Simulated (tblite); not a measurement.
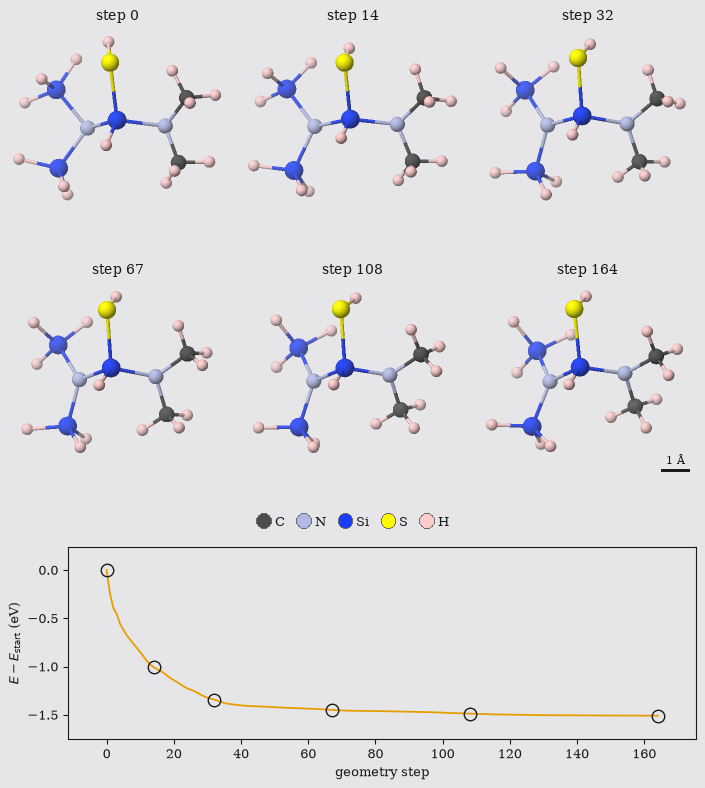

Frames of a relaxation of C₂H₁₄N₂SSi₃, marked on the history of the run. The picture is a ball-and-stick view, seen at a tilt.

The calculation used GFN2-xTB geometry optimisation, gas phase in tblite. 

**What happens along the run?**

Over 164 geometry steps the energy falls by 1.508 eV. The largest move after the best rigid fit is that of an H atom, 1.59 Å. By element the largest moves are H 1.59 Å, C 0.90 Å, N 0.71 Å, Si 0.66 Å, S 0.51 Å. Some distances before and after: S–Si 3.045 → 3.584 Å, H–S 1.412 → 1.323 Å, N–Si 1.796 → 1.716 Å, N–Si 1.796 → 1.742 Å. Bond angles that change, for instance: Si–N–Si 105.4° → 119.9°, C–N–Si 109.2° → 122.0°, Si–N–Si 108.8° → 120.1°. Among other motions, groups turn about S–Si by about 25°. From step 0 to 14: an H atom moves most (0.47 Å), energy −1.006 eV. From step 14 to 32: an H atom moves most (0.64 Å), energy −0.337 eV. From step 32 to 67: an H atom moves most (0.46 Å), energy −0.106 eV. From step 67 to 108: an H atom moves most (0.51 Å), energy −0.038 eV. From step 108 to 164: an H atom moves most (0.41 Å), energy −0.021 eV.

Run time: the GFN2-xTB geometry optimisation behind this (22 atoms in its input) took 6.9 s on one thread of Intel Xeon at 2.5 GHz, with a peak memory of 0.19 GiB. The host was shared with other jobs.
